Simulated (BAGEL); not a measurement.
# GeH2BrCl (SMILES [Cl][GeH2][Br]) at HF/6-31G(d) (density fitting with qzvpp-jkfit, spherical functions)

What is the energy change on altering one bond length of GeH2BrCl at HF/6-31G* (density fitting with qzvpp-jkfit, spherical functions)? 

The results are computed with BAGEL 1.2.2.

### Step 1. Starting point

GeH2BrCl has 5 atoms, charge 0, and is taken as a singlet. As SMILES, `[Cl][GeH2][Br]`. Geometry: relaxed at PBE0-D4/def2-TZVP.

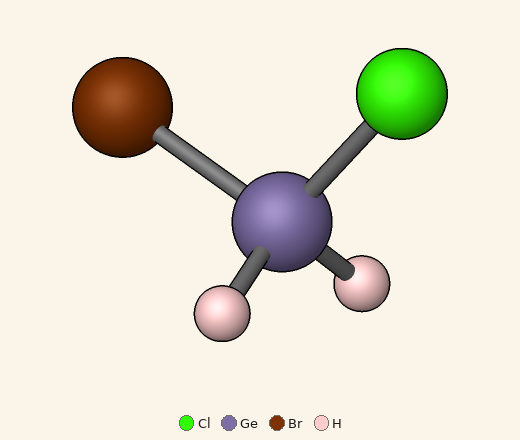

The structure, seen from a chosen angle (chlorine green, germanium purple, bromine brown, hydrogen pink).

### Step 2. The energy at HF/6-31G(d) (density fitting with qzvpp-jkfit, spherical functions)

Input file input.json:

```json
{ "bagel": [

{
  "title": "molecule",
  "basis": "6-31gs.json",
  "df_basis": "qzvpp-jkfit",
  "angstrom": true,
  "geometry": [
    { "atom": "Cl", "xyz": [      -1.724600,       0.413900,       1.007300 ] },
    { "atom": "Ge", "xyz": [       0.005200,       0.029700,      -0.194800 ] },
    { "atom": "Br", "xyz": [       1.631600,      -0.892800,       1.133200 ] },
    { "atom": "H", "xyz": [      -0.380900,      -0.993400,      -1.263200 ] },
    { "atom": "H", "xyz": [       0.518600,       1.369000,      -0.723800 ] }
  ]
},

{ "title": "hf" },

{ "title": "print", "file": "orbitals.molden", "orbitals": true }

]}
```

The basis set 6-31G* is read from a file made from the Basis Set Exchange's data (not shown).

Command:

```bash
BAGEL_NUM_THREADS=1 BAGEL input.json > input.out
```

The program printed:

```text
* using 1 threads per process

  ===============================================================
  ===============================================================

  *** Geometry ***

  { "atom" : "Cl", "xyz" : [     -3.259022,      0.782158,      1.903521 ] },
  { "atom" : "Ge", "xyz" : [      0.009827,      0.056125,     -0.368119 ] },
  { "atom" : "Br", "xyz" : [      3.083277,     -1.687147,      2.141438 ] },
  { "atom" : "H", "xyz" : [     -0.719797,     -1.877254,     -2.387102 ] },
  { "atom" : "H", "xyz" : [      0.980012,      2.587035,     -1.367784 ] },

  Number of auxiliary basis functions:      696

  Since a DF basis is specified, we compute 2- and 3-index integrals:
    o Being stored without compression. Storage requirement is 0.041 GB

  Number of basis functions:       86
  Number of electrons      :       86

    * METHOD: MOLECULE                             1.67

  *** RHF ***

  === Nuclear Repulsion ===
   520.4430931462

      * DIIS with orbital gradients will be used.

  === RHF iteration (6-31gs.json) ===
      0      -5107.84705178          0.00697806           0.41
      1      -5107.89467970          0.00387363           0.40
      2      -5107.90454350          0.00074543           0.28
      3      -5107.90513746          0.00025356           0.35
      4      -5107.90520514          0.00005738           0.39
      5      -5107.90521041          0.00001975           0.41
      6      -5107.90521112          0.00000642           0.39
      7      -5107.90521121          0.00000125           0.32
      8      -5107.90521121          0.00000026           0.46
      9      -5107.90521121          0.00000009           0.50
     10      -5107.90521121          0.00000003           0.39
     11      -5107.90521121          0.00000001           0.32
    * SCF iteration converged.

    * Permanent dipole moment:
           (   -0.133703,    -0.159226,     0.920261) a.u.

    * METHOD: HF                                   5.50

    * METHOD: PRINT                                0.02

  ===============================================================
```

Run time: 7.8 s. Hardware: 1 thread of Intel Xeon at 2.50GHz (Skylake/Cascade Lake), shared host.

### Step 3. The distorted shape

Input file job.json:

```json
{ "bagel": [

{
  "title": "molecule",
  "basis": "6-31gs.json",
  "df_basis": "qzvpp-jkfit",
  "angstrom": true,
  "geometry": [
    { "atom": "Cl", "xyz": [   -2.537781,    0.875139,    0.343316 ] },
    { "atom": "Ge", "xyz": [   -0.807981,    0.490939,   -0.858784 ] },
    { "atom": "Br", "xyz": [    1.631600,   -0.892800,    1.133200 ] },
    { "atom": "H", "xyz": [   -1.194081,   -0.532161,   -1.927184 ] },
    { "atom": "H", "xyz": [   -0.294581,    1.830239,   -1.387784 ] }
  ]
},
{ "title": "hf" },
{ "title": "print", "file": "orbitals.molden", "orbitals": true }

]}
```

The basis set 6-31G* is read from a file made from the Basis Set Exchange's data (not shown).

Command:

```bash
BAGEL_NUM_THREADS=1 BAGEL job.json > job.out
```

The program printed:

```text
* using 1 threads per process

  ===============================================================
  ===============================================================

  *** Geometry ***

  { "atom" : "Cl", "xyz" : [     -4.795711,      1.653773,      0.648773 ] },
  { "atom" : "Ge", "xyz" : [     -1.526863,      0.927740,     -1.622867 ] },
  { "atom" : "Br", "xyz" : [      3.083277,     -1.687147,      2.141438 ] },
  { "atom" : "H", "xyz" : [     -2.256486,     -1.005639,     -3.641850 ] },
  { "atom" : "H", "xyz" : [     -0.556677,      3.458650,     -2.622532 ] },

  Number of auxiliary basis functions:      696

  Since a DF basis is specified, we compute 2- and 3-index integrals:
    o Being stored without compression. Storage requirement is 0.041 GB

  Number of basis functions:       86
  Number of electrons      :       86

    * METHOD: MOLECULE                             1.32

  *** RHF ***

  === Nuclear Repulsion ===
   412.4535877511

      * DIIS with orbital gradients will be used.

  === RHF iteration (6-31gs.json) ===
      0      -5107.68170127          0.00867083           0.46
      1      -5107.76265833          0.00667238           0.26
      2      -5107.79892791          0.00085617           0.28
      3      -5107.80014845          0.00030726           0.32
      4      -5107.80034963          0.00009364           0.29
      5      -5107.80037380          0.00003193           0.36
      6      -5107.80037703          0.00001237           0.36
      7      -5107.80037747          0.00000345           0.41
      8      -5107.80037749          0.00000140           0.33
      9      -5107.80037749          0.00000044           0.33
     10      -5107.80037749          0.00000017           0.37
     11      -5107.80037749          0.00000007           0.39
     12      -5107.80037749          0.00000003           0.38
     13      -5107.80037749          0.00000001           0.39
     14      -5107.80037749          0.00000001           0.39
    * SCF iteration converged.

    * Permanent dipole moment:
           (    1.570816,    -1.078729,     2.104906) a.u.

    * METHOD: HF                                   6.38

    * METHOD: PRINT                                0.02

  ===============================================================
```

It took 8.4 s on 1 thread of Intel Xeon at 2.50GHz (Skylake/Cascade Lake), shared host.

### Step 4. Summary of results

At HF/6-31G* (density fitting with qzvpp-jkfit, spherical functions):

```
                                                           quantity           value
                                          first shape: total energy  -5107.90521 Eh
                                         first shape: dipole moment          2.40 D
                                           first shape: HOMO energy       -11.57 eV
                                           first shape: LUMO energy         2.47 eV
                                         first shape: HOMO–LUMO gap        14.04 eV
                                      distorted shape: total energy  -5107.80038 Eh
                                     distorted shape: dipole moment          7.22 D
                                       distorted shape: HOMO energy        -9.85 eV
                                       distorted shape: LUMO energy        -1.79 eV
                                     distorted shape: HOMO–LUMO gap         8.06 eV
energy change with the Ge2–Br3 bond stretched from 2.293 to 3.440 Å        2.853 eV
```

With the Ge2–Br3 bond stretched from 2.293 to 3.440 Å the energy rises by 2.85 eV (66 kcal/mol). The first shape isn't relaxed at this level, so the change isn't measured from a minimum. A restricted reference can't describe the breaking bond well at this length.
